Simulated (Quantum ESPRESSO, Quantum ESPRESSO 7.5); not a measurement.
## H-GeGe-H chair, 1 layer against a metal electrode, stepped through the charge of the slab

Wanted: a table for H-GeGe-H chair, 1 layer against a metal electrode against the charge of the slab, and what can be fitted to it.

Main program and level: Quantum ESPRESSO 7.5; plane-wave DFT, PBE, GBRV ultrasoft pseudopotentials (geometry by pw.x at PBE-D3(BJ), GBRV ultrasoft).

**1. The structure**

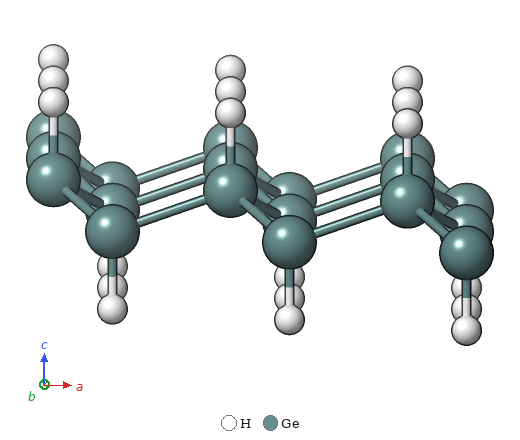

The starting structure, seen nearly edge on (hydrogen white, germanium teal). 3×3×1 cells are drawn.

The cell holds 4 atoms: 2 H and 2 Ge. Its edges and angles: a = 3.960 Å, b = 3.960 Å, c = 19.820 Å, α = 90.0°, β = 90.0°, γ = 120.0°. Vacuum lies along c.

Set-up: The slab is relaxed neutral under PBE-D3(BJ), then held. ESM with bc3: vacuum below and a metal electrode about 6 Å above the top atoms. Fermi-Dirac smearing of 0.004 Ry and a dense mesh. Charges are set per cell from the starting area.

Members 2, 3, 4.5, 6, 7 and 8 took the same steps and show in the table alone.

This sheet is a model structure: its symmetry is held, and its stability is not tested here.

**2. Relaxing cell and ions of the reference**

What the set-up leaves free in this member is relaxed.

ref.relax.in reads:

```
&control
  prefix = 'ref.relax'
  outdir = './out'
  pseudo_dir = './pseudo'
  nstep = 80
  forc_conv_thr = 0.0004
  calculation = 'vc-relax'
  etot_conv_thr = 1e-06
/
&system
  ibrav = 0
  nat = 4
  ntyp = 2
  ecutwfc = 50
  ecutrho = 250
  vdw_corr = 'grimme-d3'
  dftd3_version = 4
  occupations = 'smearing'
  smearing = 'fd'
  degauss = 0.004
/
&electrons
  conv_thr = 1e-09
  mixing_beta = 0.4
  electron_maxstep = 120
  mixing_mode = 'plain'
/
&ions
/
&cell
  cell_dofree = '2Dxy'
  press_conv_thr = 0.3
/
ATOMIC_SPECIES
  H   1.0080  h_pbe_v1.4.uspp.F.UPF
  Ge  72.6300  ge_pbe_v1.4.uspp.F.UPF
CELL_PARAMETERS angstrom
  3.96000000000000 0.00000000000000 0.00000000000000
  -1.98000000000000 3.42946059898638 0.00000000000000
  0.00000000000000 0.00000000000000 19.82000000000000
ATOMIC_POSITIONS crystal
  H   0.666666666700 0.333333333300 0.403632694248
  Ge  0.666666666700 0.333333333300 0.479818365288
  Ge  0.333333333300 0.666666666700 0.520181634712
  H   0.333333333300 0.666666666700 0.596367305752
K_POINTS automatic
  12 12 1 0 0 0
```

Launch:

```sh
$ OMP_NUM_THREADS=1 mpirun -n 4 pw.x -nk 4 -in ref.relax.in > ref.relax.out
```

The log of the run:

```text
Program PWSCF v.7.5 starts
[citation notice left out]

     Parallel version (MPI & OpenMP), running on       4 processor cores
     Number of MPI processes:                 4
     Threads/MPI process:                     1

     MPI processes distributed on     1 nodes
[...]
Current dimensions of program PWSCF are:
     Max number of different atomic species (ntypx) = 10
     Max number of k-points (npk) =  40000
     Max angular momentum in pseudopotentials (lmaxx) =  4
     Message from routine setup:
     using ibrav=0 with symmetry is DISCOURAGED, use correct ibrav instead

     K-points division:     npool     =       4
     Subspace diagonalization in iterative solution of the eigenvalue problem:
     a serial algorithm will be used

     G-vector sticks info
     --------------------
     sticks:   dense  smooth     PW     G-vecs:    dense   smooth      PW
     Sum         955     769    223               121287    86689   13537

     Using Slab Decomposition

     bravais-lattice index     =            0
     lattice parameter (alat)  =       7.4833  a.u.
     unit-cell volume          =    1816.4408 (a.u.)^3
     number of atoms/cell      =            4
     number of atomic types    =            2
     number of electrons       =        30.00
     number of Kohn-Sham states=           19
     kinetic-energy cutoff     =      50.0000  Ry
     charge density cutoff     =     250.0000  Ry
     scf convergence threshold =      1.0E-09
     mixing beta               =       0.4000
     number of iterations used =            8  plain     mixing
     energy convergence thresh.=      1.0E-06
     force convergence thresh. =      4.0E-04
     press convergence thresh. =      3.0E-01
     Exchange-correlation=  SLA  PW   PBX  PBC
                           (   1   4   3   4   0   0   0)
     nstep                     =           80

     celldm(1)=   7.483315  celldm(2)=   0.000000  celldm(3)=   0.000000
     celldm(4)=   0.000000  celldm(5)=   0.000000  celldm(6)=   0.000000

     crystal axes: (cart. coord. in units of alat)
               a(1) = (   1.000000   0.000000   0.000000 )
               a(2) = (  -0.500000   0.866025   0.000000 )
               a(3) = (   0.000000   0.000000   5.005051 )

     reciprocal axes: (cart. coord. in units 2 pi/alat)
               b(1) = (  1.000000  0.577350 -0.000000 )
               b(2) = (  0.000000  1.154701  0.000000 )
               b(3) = (  0.000000 -0.000000  0.199798 )

     PseudoPot. # 1 for H  read from file:
     ./pseudo/h_pbe_v1.4.uspp.F.UPF
     Pseudo is Ultrasoft, Zval =  1.0
     Generated by new atomic code, or converted to UPF format
     Using radial grid of  615 points,  2 beta functions with:
                l(1) =   0
                l(2) =   0
     Q(r) pseudized with  8 coefficients,  rinner =    0.700

     PseudoPot. # 2 for Ge read from file:
     ./pseudo/ge_pbe_v1.4.uspp.F.UPF
     Pseudo is Ultrasoft + core correction, Zval = 14.0
     Generated by new atomic code, or converted to UPF format
     Using radial grid of  873 points,  6 beta functions with:
                l(1) =   0
                l(2) =   0
                l(3) =   1
                l(4) =   1
                l(5) =   2
                l(6) =   2
     Q(r) pseudized with  8 coefficients,  rinner =    1.400   1.400   1.400
                                                       1.400   1.400

     atomic species   valence    mass     pseudopotential
     H                 1.00     1.00800     H ( 1.00)
     Ge               14.00    72.63000     Ge( 1.00)

     12 Sym. Ops., with inversion, found

   Cartesian axes

     site n.     atom                  positions (alat units)
         1        H      tau(   1) = (   0.5000000   0.2886751   2.0202020  )
         2        Ge     tau(   2) = (   0.5000000   0.2886751   2.4015152  )
         3        Ge     tau(   3) = (  -0.0000000   0.5773503   2.6035354  )
         4        H      tau(   4) = (  -0.0000000   0.5773503   2.9848485  )

     --------------------------------------------
     DFT-D3 Dispersion Correction (3-body terms):
     --------------------------------------------
       Reference C6 values for interpolation:

         atom   Coordination number   C6
         H          0.912             6.05
         H          0.000            15.18
         Ge         0.000           727.09
         Ge         0.943           633.70
         Ge         1.945           573.31
         Ge         2.919           459.90
         Ge         3.897           360.58

       Values used:

         atom   Coordination number  R0_AB[au]  C6      C8
         H          0.985            2.062      6.20     74.89
         Ge         3.962            3.649    361.76  33319.20
         Ge         3.962            3.649    361.76  33319.20
         H          0.985            2.062      6.20     74.89

         Molecular C6 ( Ry / a.u.^6 ) =      1847.79

     number of k points=    19  Fermi-Dirac smearing, width (Ry)=  0.0040
                       cart. coord. in units 2pi/alat
        k(    1) = (   0.0000000   0.0000000   0.0000000), wk =   0.0138889
        k(    2) = (   0.0000000   0.0962250   0.0000000), wk =   0.0833333
        k(    3) = (   0.0000000   0.1924501   0.0000000), wk =   0.0833333
        k(    4) = (   0.0000000   0.2886751   0.0000000), wk =   0.0833333
        k(    5) = (   0.0000000   0.3849002   0.0000000), wk =   0.0833333
        k(    6) = (   0.0000000   0.4811252   0.0000000), wk =   0.0833333
        k(    7) = (   0.0000000  -0.5773503   0.0000000), wk =   0.0416667
        k(    8) = (   0.0833333   0.1443376   0.0000000), wk =   0.0833333
        k(    9) = (   0.0833333   0.2405626   0.0000000), wk =   0.1666667
        k(   10) = (   0.0833333   0.3367877   0.0000000), wk =   0.1666667
[...]
k(   19) = (   0.3333333   0.5773503   0.0000000), wk =   0.0277778

     Dense  grid:   121287 G-vectors     FFT dimensions: (  40,  40, 192)

     Smooth grid:    86689 G-vectors     FFT dimensions: (  36,  36, 180)

     Estimated max dynamical RAM per process >     199.21 MB

     Estimated total dynamical RAM >     708.03 MB

     Initial potential from superposition of free atoms

     starting charge      29.9982, renormalised to      30.0000

     negative rho (up, down):  2.230E-04 0.000E+00
     Starting wfcs are   20 randomized atomic wfcs

     total cpu time spent up to now is        3.1 secs

     per-process dynamical memory:    98.1 Mb

     Self-consistent Calculation

     iteration #  1     ecut=    50.00 Ry     beta= 0.40
[...]
new conv_thr            =       0.0000000002 Ry

     new unit-cell volume =   1825.05151 a.u.^3 (   270.44473 Ang^3 )
     density =      0.90428 g/cm^3

CELL_PARAMETERS (angstrom)
   3.969374921  -0.000000000   0.000000000
  -1.984687461   3.437579519   0.000000000
   0.000000000   0.000000000  19.820000000

ATOMIC_POSITIONS (crystal)
H                0.6666666667        0.3333333333        0.4027493404
Ge               0.6666666667        0.3333333333        0.4807947148
Ge               0.3333333333        0.6666666667        0.5192052852
H                0.3333333333        0.6666666667        0.5972506596

[...]
NEW-OLD atomic charge density approx. for the potential
     New effective cutoffs (rho, wfc):  249.95   49.98

     negative rho (up, down):  4.470E-04 0.000E+00

     total cpu time spent up to now is       36.5 secs

     per-process dynamical memory:   105.0 Mb

     Self-consistent Calculation

     iteration #  1     ecut=    50.00 Ry     beta= 0.40
     Davidson diagonalization with overlap
     ethr =  1.00E-06,  avg # of iterations =  4.0

     Threshold (ethr) on eigenvalues was too large:
     Diagonalizing with lowered threshold

     Davidson diagonalization with overlap
     ethr =  5.66E-08,  avg # of iterations =  2.0

     negative rho (up, down):  4.452E-04 0.000E+00

     total cpu time spent up to now is       40.6 secs

     total energy              =    -429.62850977 Ry
     estimated scf accuracy    <       0.00001685 Ry

[...]
iteration #  6     ecut=    50.00 Ry     beta= 0.40
[...]
negative rho (up, down):  4.434E-04 0.000E+00

[...]
End of self-consistent calculation

[...]
the Fermi energy is    -1.7880 ev

!    total energy              =    -429.62851087 Ry
     estimated scf accuracy    <          4.0E-11 Ry
     smearing contrib. (-TS)   =      -0.00000001 Ry
     internal energy E=F+TS    =    -429.62851086 Ry

     The total energy is F=E-TS. E is the sum of the following terms:
     one-electron contribution =   -1370.86470835 Ry
     hartree contribution      =     701.15859200 Ry
     xc contribution           =    -117.99686712 Ry
     ewald contribution        =     358.10008929 Ry
     DFT-D3 Dispersion         =      -0.02561668 Ry

     convergence has been achieved in   6 iterations

     negative rho (up, down):  4.434E-04 0.000E+00

     Forces acting on atoms (cartesian axes, Ry/au):

     atom    1 type  1   force =    -0.00000000   -0.00000000   -0.00085297
     atom    2 type  2   force =     0.00000000    0.00000000   -0.00207407
     atom    3 type  2   force =    -0.00000000   -0.00000000    0.00207407
     atom    4 type  1   force =     0.00000000   -0.00000000    0.00085297

     Total force =     0.003172     Total SCF correction =     0.000042

     Computing stress (Cartesian axis) and pressure

     negative rho (up, down):  4.434E-04 0.000E+00
          total   stress  (Ry/bohr**3)                   (kbar)     P=        4.19
   0.00004079  -0.00000000   0.00000000            6.00       -0.00        0.00
  -0.00000000   0.00004079   0.00000000           -0.00        6.00        0.00
  -0.00000000  -0.00000000   0.00000377           -0.00       -0.00        0.55

     Energy error            =      3.1E-04 Ry
     Gradient error          =      2.1E-03 Ry/Bohr
     Cell gradient error     =      6.0E+00 kbar

     number of scf cycles    =   3
     number of bfgs steps    =   2

     enthalpy           old  =    -429.6282014140 Ry
     enthalpy           new  =    -429.6285108666 Ry

     CASE: enthalpy          _new < enthalpy          _old

     new trust radius        =       0.0263555730 bohr
     new conv_thr            =            5.2E-11 Ry

     new unit-cell volume =   1836.32814 a.u.^3 (   272.11576 Ang^3 )
     density =      0.89873 g/cm^3

CELL_PARAMETERS (angstrom)
   3.981619026  -0.000000000   0.000000000
  -1.990809513   3.448183225   0.000000000
   0.000000000   0.000000000  19.820000000

ATOMIC_POSITIONS (crystal)
H                0.6666666667        0.3333333333        0.4024514770
Ge               0.6666666667        0.3333333333        0.4809235716
Ge               0.3333333333        0.6666666667        0.5190764284
H                0.3333333333        0.6666666667        0.5975485230

[...]
NEW-OLD atomic charge density approx. for the potential
     New effective cutoffs (rho, wfc):  249.91   49.98

     negative rho (up, down):  4.520E-04 0.000E+00

     total cpu time spent up to now is       51.0 secs

     per-process dynamical memory:   105.0 Mb

[...]
!    total energy              =    -429.62885910 Ry
[...]
Total force =     0.010317     Total SCF correction =     0.000014
[...]
number of bfgs steps    =   3
[...]
new trust radius        =       0.0289911303 bohr
[...]
!    total energy              =    -429.62915402 Ry
[...]
Total force =     0.012463     Total SCF correction =     0.000020
[...]
number of bfgs steps    =   4
[...]
new trust radius        =       0.0434866955 bohr
[...]
!    total energy              =    -429.62946955 Ry
[...]
Total force =     0.010111     Total SCF correction =     0.000032
[...]
number of bfgs steps    =   5
[...]
new trust radius        =       0.0275670625 bohr
[...]
!    total energy              =    -429.62959307 Ry
[...]
Total force =     0.005995     Total SCF correction =     0.000008
[...]
number of bfgs steps    =   6
[...]
new trust radius        =       0.0086359318 bohr
[...]
!    total energy              =    -429.62963749 Ry
[...]
Total force =     0.004828     Total SCF correction =     0.000019
[...]
number of bfgs steps    =   7
[...]
new trust radius        =       0.0102074103 bohr
[...]
!    total energy              =    -429.62968548 Ry
[...]
Total force =     0.005241     Total SCF correction =     0.000028
[...]
number of bfgs steps    =   8
[...]
new trust radius        =       0.0105840869 bohr
[...]
!    total energy              =    -429.62972442 Ry
[...]
Total force =     0.004703     Total SCF correction =     0.000023
[...]
number of bfgs steps    =   9
[...]
new trust radius        =       0.0068350377 bohr
[...]
!    total energy              =    -429.62974381 Ry
[...]
Total force =     0.002195     Total SCF correction =     0.000003
[...]
number of bfgs steps    =  10
[...]
new trust radius        =       0.0021539844 bohr
[...]
Self-consistent Calculation

     iteration #  1     ecut=    50.00 Ry     beta= 0.40
     Davidson diagonalization with overlap
     ethr =  1.00E-06,  avg # of iterations =  2.0

     Threshold (ethr) on eigenvalues was too large:
     Diagonalizing with lowered threshold

     Davidson diagonalization with overlap
     ethr =  1.58E-09,  avg # of iterations =  3.9

     negative rho (up, down):  4.387E-04 0.000E+00

     total cpu time spent up to now is      161.9 secs

     total energy              =    -429.62974694 Ry
     estimated scf accuracy    <       0.00000033 Ry

[...]
iteration #  4     ecut=    50.00 Ry     beta= 0.40
[...]
negative
[key lines of the parts left out:]
total energy              =    -429.62974695 Ry
the Fermi energy is    -2.1183 ev
```

Elapsed: 3.4 min, on 4 MPI ranks of AMD EPYC 7R13 (Zen 3), shared host; peak memory 0.89 GiB.

Relaxation path:

```csv
step,energy less that of the first step (eV),largest force (eV/Å),volume (Å³)
1,0.0000,0.7391,269.17
2,-0.0238,0.1584,269.65
3,-0.0281,0.0533,270.44
4,-0.0328,0.1607,272.12
5,-0.0368,0.1707,273.96
6,-0.0411,0.1568,276.74
7,-0.0428,0.1087,278.51
8,-0.0434,0.0630,279.06
9,-0.0440,0.0949,279.45
10,-0.0446,0.0818,279.78
11,-0.0448,0.0338,279.99
12,-0.0449,0.0057,280.04
13,-0.0449,0.0005,280.05
14,-0.0461,0.0005,280.05
```

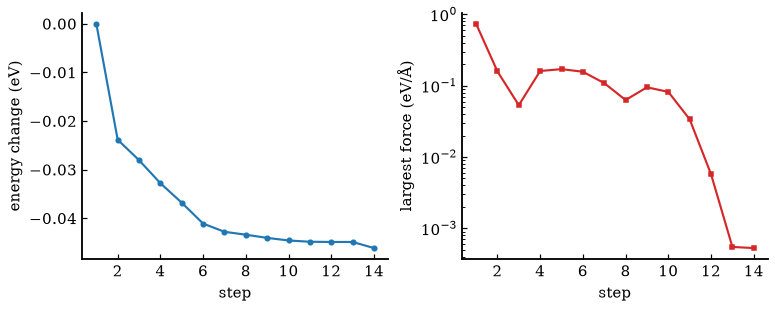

Energy and largest force along the relaxation.

```csv
cell as run,before,after,change
a (Å),3.960,4.039,+2.0 %
b (Å),3.960,4.039,+2.0 %
```

The atoms that moved most (Å, along periodic axes as changes of fractional coordinates times the final cell, across vacuum about the mean position):

```csv
atom,dx,dy,dz,length
Ge3,0.000,0.000,-0.029,0.029
Ge2,0.000,0.000,0.029,0.029
H4,0.000,0.000,0.011,0.011
H1,0.000,0.000,-0.011,0.011
```

Final coordinates:

```xyz
4
Lattice="4.0393 0.0000 0.0000 -2.0196 3.4981 0.0000 0.0000 0.0000 19.8200" Properties=species:S:1:pos:R:3
H     2.0196    1.1660    7.9887
Ge    2.0196    1.1660    9.5388
Ge    0.0000    2.3321   10.2812
H     0.0000    2.3321   11.8313
```

 The last row is no step: it is a fresh SCF in the final cell with a new plane-wave basis, -1 meV from the row before.

Numbers from this step:

| Quantity | Value |
| --- | --- |
| free energy | -5845.4117 eV |
| Fermi energy | -2.128 eV |

(Continued in part 2 of 2.)

[Logs are printed without paths, hosts, clocks, repeated set-up lines and the standing remarks that a program may print on its own settings, such as how far it seeks lower states.]

[Hosts, paths, dates, database ids (printed as entryN), source tags and the programs' standing remarks are cut or masked in the printed files.]

[Maps of the electrostatic potential energy from the unnamed code leave out the sawtooth potential of an applied field or a dipole correction, so their vacuum need not be flat; planar profiles and work functions include it.]
